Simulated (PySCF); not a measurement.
## CH$_{4}$Cl$_{2}$Si: NMR shielding calculation

CH$_{4}$Cl$_{2}$Si, SMILES ClC[SiH2]Cl, computed with GIAO PBE0/pcSseg-1 NMR shielding, non-relativistic, gas phase (PySCF 2.14.0).

The geometry comes from this level: GFN2-xTB, NEB image 0 of 0 to 8. It belongs to a series of runs on one base structure; here: NEB image 0 of 0 to 8. Figures and captions count atoms from 1; the log counts them from 0 in places.

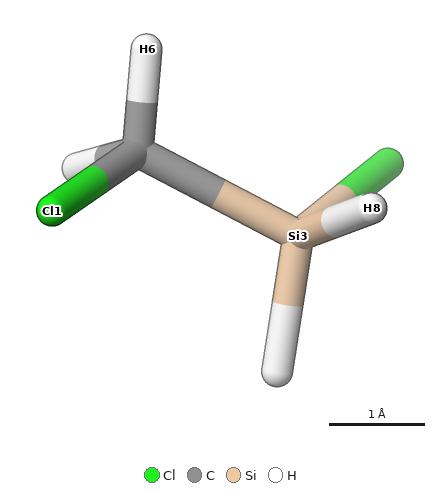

The input geometry (stick view, seen at a tilt; atoms are numbered from 1 in the order of the input).

### Key numbers

- outcome: converged
- total energy: −1249.921665 hartree
- HOMO: −8.34 eV
- LUMO: −0.03 eV
- dipole moment: 0.49 D
- isotropic shielding, Cl: 948.6 to 994.9 ppm
- isotropic shielding, C: 154.3 ppm
- isotropic shielding, Si: 372.9 ppm
- isotropic shielding, H: 26.8 to 28.5 ppm
- hardware: 1 CPU thread, shared host
- wall time: 15 s
- peak memory: 0.47 GiB

### Input file
```
{"job": {"kind": "nmr", "xc": "PBE0", "basis": "pcSseg-1", "pop": false}, "charge": 0, "multiplicity": 1}
Cl     1.927600    -1.195400    -0.293500
C      0.932100     0.225200     0.135800
Si    -0.915400    -0.190700    -0.129500
Cl    -1.958800     1.454700     0.371100
H      1.168800     0.467400     1.170500
H      1.276100     1.045100    -0.492400
H     -1.286100    -1.292800     0.749900
H     -1.135200    -0.504100    -1.536400
```

The first line tells a small driver script what to run in PySCF; the rest is the geometry in Å.

Launched with:
```bash
OMP_NUM_THREADS=1 python <driver script> task.json out
```

### What the program printed
```
coarse grid: 8440 points
cycle   1  E = -1249.8809037643  dE =  2.174e-01  |g| = 2.663e-01  |ddm| = 2.512e+00
cycle   2  E = -1249.8837330336  dE = -2.829e-03  |g| = 2.619e-01  |ddm| = 6.436e-01
cycle   3  E = -1249.9006084168  dE = -1.688e-02  |g| = 3.239e-02  |ddm| = 3.268e-01
cycle   4  E = -1249.9007901989  dE = -1.818e-04  |g| = 1.639e-02  |ddm| = 3.801e-02
cycle   5  E = -1249.9008552800  dE = -6.508e-05  |g| = 3.512e-03  |ddm| = 1.473e-02
cycle   6  E = -1249.9008584153  dE = -3.135e-06  |g| = 9.483e-04  |ddm| = 4.363e-03
final grid: 68120 points
cycle   7  E = -1249.9216590442  dE = -1.856e-05  |g| = 5.442e-03  |ddm| = 1.177e-02
cycle   8  E = -1249.9216557858  dE =  3.258e-06  |g| = 5.993e-03  |ddm| = 8.264e-03
cycle   9  E = -1249.9216644750  dE = -8.689e-06  |g| = 9.828e-04  |ddm| = 5.145e-03
cycle  10  E = -1249.9216646773  dE = -2.024e-07  |g| = 1.472e-04  |ddm| = 9.688e-04
cycle  11  E = -1249.9216646828  dE = -5.471e-09  |g| = 2.656e-05  |ddm| = 1.926e-04
cycle  12  E = -1249.9216646830  dE = -1.646e-10  |g| = 6.084e-06  |ddm| = 3.469e-05
```

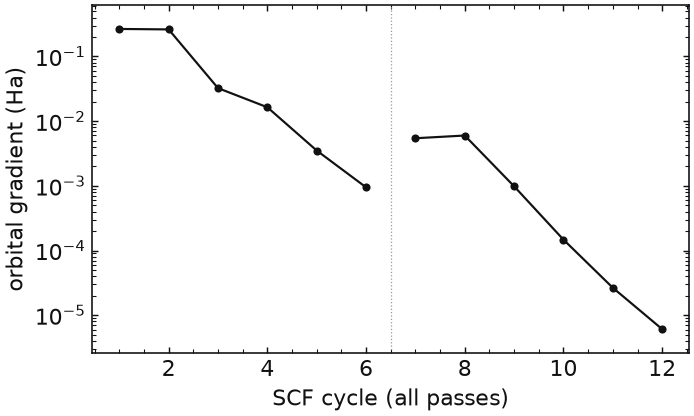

Convergence of the self-consistent field: orbital gradient against the SCF cycle. The dotted line marks the change from a coarse to the final integration grid. The first 6 cycles use a coarse grid, the final grid takes over at cycle 7, and the field converges after 12 cycles in all.

```
converged SCF energy = -1249.9216646830

GIAO shielding tensors (ppm)
atom      isotropic    diamagn.    paramagn.     s11        s22        s33       span
  0 Cl     948.634    1145.967    -197.333    842.858    891.866   1111.180    268.322
  1 C      154.296     252.032     -97.736    128.980    139.787    194.121     65.141
  2 Si     372.906     877.155    -504.249    351.126    357.305    410.286     59.160
  3 Cl     994.915    1148.023    -153.107    944.511    992.893   1047.343    102.832
  4 H       28.507      29.714      -1.207     22.439     28.354     34.728     12.289
  5 H       28.511      29.713      -1.202     22.443     28.361     34.729     12.286
  6 H       26.767      27.665      -0.898     22.591     26.030     31.681      9.090
  7 H       26.766      27.658      -0.892     22.592     26.034     31.674      9.083
```

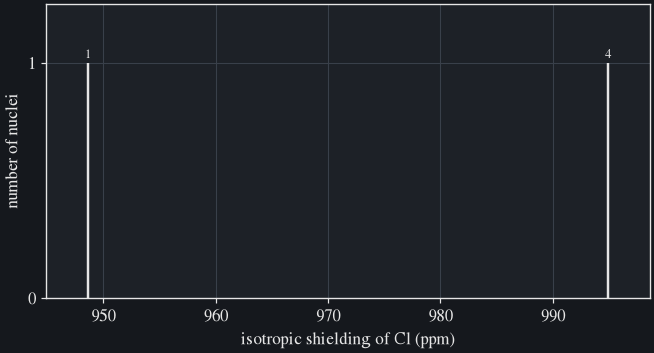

Isotropic shieldings of the chlorine nuclei in this fixed geometry, labelled by atom number; shielding grows to the right, so chemical shift grows to the left. The least shielded is Cl1 (948.6 ppm), the most shielded Cl4 (994.9 ppm).

Hardware: one thread of Intel Xeon at 2.5 GHz. The machine was shared with other jobs.
